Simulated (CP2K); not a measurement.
# C2H5BO (SMILES B1CCO1) at GFN1-xTB

What is the vertical ionisation energy of C2H5BO at GFN1-xTB? 

Program for the calculation: CP2K 2026.2.

4 further runs of the same task are left out: 4 set aside as unsound or not needed.

## Step 1: The structure to begin with

The species is C2H5BO (9 atoms), meant as a singlet with charge 0. SMILES: `B1CCO1`. Geometry: relaxed at PBE0-D4/def2-TZVP.

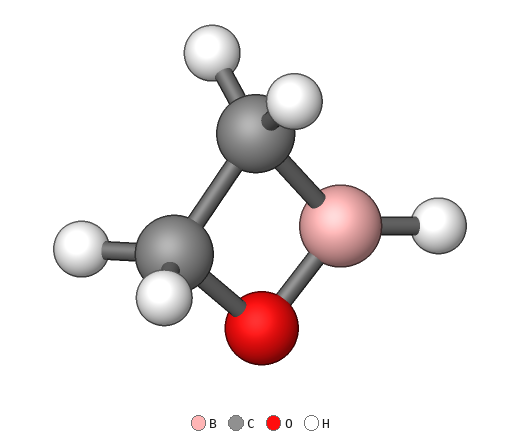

The structure, seen from a chosen angle (boron pink, carbon grey, oxygen red, hydrogen white).

## Step 2: The energy at GFN1-xTB

Contents of gas.inp:

```
&GLOBAL
  PROJECT_NAME gas
  RUN_TYPE ENERGY
  PRINT_LEVEL MEDIUM
&END GLOBAL

&FORCE_EVAL
  METHOD Quickstep
  &DFT
    &QS
      METHOD XTB
      EPS_DEFAULT 1.0E-10
      &XTB
        GFN_TYPE 1
        CHECK_ATOMIC_CHARGES F
      &END XTB
    &END QS
    ! cluster boundary conditions
    &POISSON
      PERIODIC NONE
      POISSON_SOLVER ANALYTIC
    &END POISSON
    ! SCF settings
    &SCF
      SCF_GUESS ATOMIC
      EPS_SCF 1.0E-07
      MAX_SCF 80
      ADDED_MOS 4
      &DIAGONALIZATION
        ALGORITHM STANDARD
      &END DIAGONALIZATION
      &MIXING
        METHOD BROYDEN_MIXING
        ALPHA 0.2
        NBUFFER 8
      &END MIXING
      &SMEAR ON
        METHOD FERMI_DIRAC
        ELECTRONIC_TEMPERATURE [K] 300
      &END SMEAR
    &END SCF
    &PRINT
      &MOMENTS
        PERIODIC F
        REFERENCE COM
        MAX_MOMENT 1
      &END MOMENTS
      &MO ON
        ENERGIES T
        OCCUPATION_NUMBERS T
        NDIGITS 6
        &EACH
          QS_SCF 0
        &END EACH
        ADD_LAST NUMERIC
      &END MO
      &HIRSHFELD OFF
      &END HIRSHFELD
    &END PRINT
  &END DFT
  ! atoms, cell and kinds
  &SUBSYS
    &CELL
      ABC 18.5 19 19.6
      PERIODIC NONE
    &END CELL
    &COORD
      UNIT bohr
      B     -0.7608037     0.5701304    -2.0446837
      C      0.9562014     1.1659610     0.3231432
      C     -0.1863270    -1.3598469     1.1672838
      O     -1.6720297    -1.6601244    -1.1266547
      H     -1.3171391     1.4603803    -4.0430690
      H      0.4465423     2.7949049     1.4781438
      H      2.9974836     1.1604808     0.0396842
      H     -1.4316565    -1.2874704     2.8104007
      H      1.1349695    -2.9319101     1.3634374
    &END COORD
    &TOPOLOGY
      &CENTER_COORDINATES
      &END CENTER_COORDINATES
    &END TOPOLOGY
  &END SUBSYS
&END FORCE_EVAL
```

On the command line:

```
$ OMP_NUM_THREADS=1 cp2k.psmp -i gas.inp > gas.out 2>&1
```

The program printed:

```text
CP2K| version string:                                       CP2K version 2026.2
[...]
 GLOBAL| Method name                                                        CP2K
[...]
 GLOBAL| Run type                                                         ENERGY
[...]
                             - Atoms:                                          9
[...]
                             - Spherical basis functions:                     26
[...]
 Number of electrons:                                                         22
[...]
     1 NoMix/Diag. 0.20E+00    0.0     0.86483518       -12.9097064900 -1.29E+01
[...]
    36 Broy./Diag. 0.20E+00    0.0     0.00000006       -13.0318429911 -1.44E-09
  *** SCF run converged in    36 steps ***
[...]
  Fermi energy:                                                -0.25944629771395
[...]
 TB_DIPOLE| Moment [Debye]          1.23243860       1.03013794       1.01547824
 TB_DIPOLE| Derivative [a.u.]       0.00000000       0.00000000       0.00000000
[...]
 ENERGY| Total FORCE_EVAL ( QS ) energy [hartree]            -13.031842991132050
[...]
```

It took 0.28 s on 1 thread of Arm Neoverse V2, shared host.

## Step 3: The doublet cation, same level

Contents of molecule.inp:

```
&global
  project molecule
  run_type ENERGY
  print_level MEDIUM
&end global
&force_eval
  method Quickstep
  &dft
    charge 1
    multiplicity 2
    uks T
    &qs
      method XTB
      eps_default 1.0E-10
      &xtb
        gfn_type 1
        check_atomic_charges F
      &end xtb
    &end qs
    &poisson
      periodic NONE
      poisson_solver ANALYTIC
    &end poisson
    &scf
      scf_guess ATOMIC
      eps_scf 1.0E-07
      max_scf 80
      added_mos 4
      &diagonalization
        algorithm STANDARD
      &end diagonalization
      &mixing
        method BROYDEN_MIXING
        alpha 0.2
        nbuffer 8
      &end mixing
      &smear ON
        method FERMI_DIRAC
        electronic_temperature [K] 300
        fixed_magnetic_moment 1.0
      &end smear
    &end scf
    &print
      &moments
        periodic F
        reference COM
        max_moment 1
      &end moments
      &mo ON
        energies T
        occupation_numbers T
        ndigits 6
        &each
          qs_scf 0
        &end each
        add_last NUMERIC
      &end mo
      &hirshfeld OFF
      &end hirshfeld
    &end print
  &end dft
  &subsys
    &cell
      abc 18.5 19 19.6
      periodic NONE
    &end cell
    &coord
      UNIT bohr
      B     -0.7608037     0.5701304    -2.0446837
      C      0.9562014     1.1659610     0.3231432
      C     -0.1863270    -1.3598469     1.1672838
      O     -1.6720297    -1.6601244    -1.1266547
      H     -1.3171391     1.4603803    -4.0430690
      H      0.4465423     2.7949049     1.4781438
      H      2.9974836     1.1604808     0.0396842
      H     -1.4316565    -1.2874704     2.8104007
      H      1.1349695    -2.9319101     1.3634374
    &end coord
    &topology
      &center_coordinates
      &end center_coordinates
    &end topology
  &end subsys
&end force_eval
```

On the command line:

```
$ OMP_NUM_THREADS=1 cp2k.psmp -i molecule.inp > molecule.out 2>&1
```

The program printed:

```text
CP2K| version string:                                       CP2K version 2026.2
[...]
 GLOBAL| Method name                                                        CP2K
[...]
 GLOBAL| Run type                                                         ENERGY
[...]
                             - Atoms:                                          9
[...]
                             - Spherical basis functions:                     26
[...]
 Number of electrons:                                                         11
[...]
     1 NoMix/Diag. 0.20E+00    0.0     0.73318463       -12.2880307171 -1.23E+01
[...]
    73 Broy./Diag. 0.20E+00    0.0     0.00000007       -12.4612565851  2.08E-06
  *** SCF run converged in    73 steps ***
[...]
  Fermi energy:                                                -0.61924625462457
[...]
 TB_DIPOLE| Moment [Debye]          1.96579874       3.00207318       0.07519419
 TB_DIPOLE| Derivative [a.u.]       0.00000000       0.00000000       0.00000000
[...]
 ENERGY| Total FORCE_EVAL ( QS ) energy [hartree]            -12.461256585058873
[...]
```

Run time: 0.36 s. Hardware: 1 thread of Arm Neoverse V2, shared host.

## Step 4: What came out

At GFN1-xTB:

```
                                                 quantity         value
                             singlet C2H5BO: total energy  -13.03184 Eh
singlet C2H5BO: dipole moment (from atomic charges alone)        1.90 D
                              singlet C2H5BO: HOMO energy     -11.95 eV
                              singlet C2H5BO: LUMO energy      -6.16 eV
                            singlet C2H5BO: HOMO–LUMO gap       5.79 eV
                        singlet C2H5BO: dispersion energy  -5.46 kJ/mol
                             doublet cation: total energy  -12.46126 Eh
       doublet cation: HOMO energy (highest over α and β)     -19.09 eV
        doublet cation: LUMO energy (lowest over α and β)     -19.09 eV
                        doublet cation: dispersion energy  -5.46 kJ/mol
       vertical ionisation energy (to the doublet cation)     15.526 eV
```

Removing an electron at fixed nuclei costs 15.53 eV (1498 kJ/mol). No empirical shift is applied, and without it xTB methods put this difference several eV too high. The dipole (singlet C2H5BO) comes from point charges on the atoms alone, without atomic dipoles, so it is partial.
